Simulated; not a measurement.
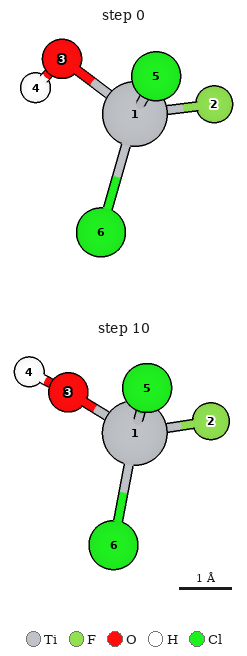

The structure of TiHOCl2F before (top) and after (bottom) a relaxation, at one scale.

Style: ball-and-stick. Shown from a free direction.

The run prepares the start of a later molecular dynamics calculation, from a guessed geometry.

Method: RHF/def2-SVP. (no spin polarisation; force threshold 0.02 eV/Å; at most 40 steps)

Question: What changed between the two?

Answer: The largest move after the best rigid fit is that of H4, 0.59 Å. Largest moves by element: H 0.59 Å, O 0.42 Å, Cl 0.30 Å, F 0.13 Å, Ti 0.12 Å. Some distances before and after: Ti1–O3 1.920 → 1.709 Å, Ti1–Cl5 2.368 → 2.202 Å, Ti1–F2 1.830 → 1.720 Å, O3–H4 1.010 → 0.946 Å. Among the angles between lasting bonds that change: Ti1–O3–H4 109.5° → 175.7°. Over 9 accepted moves (10 points after the start) the energy falls by 1.441 eV. The largest force component goes from 3.6 to 0.015 eV/Å. The line search rejected the trial step at point 5 of the run, counted from 0.

Limits of the set-up: Hartree-Fock leaves out electron correlation.

Timing: the run behind this (6 atoms in its input) took 21 s of wall time on 2 threads of Arm Neoverse V1, with a peak memory of 0.22 GiB. Launch command: `dft run input.yaml --threads 2 --pin off --max-ram 3072MiB --backend cpu --events-out ev --progress --plain --runs-dir out`. The host was shared, and the program was a development build.
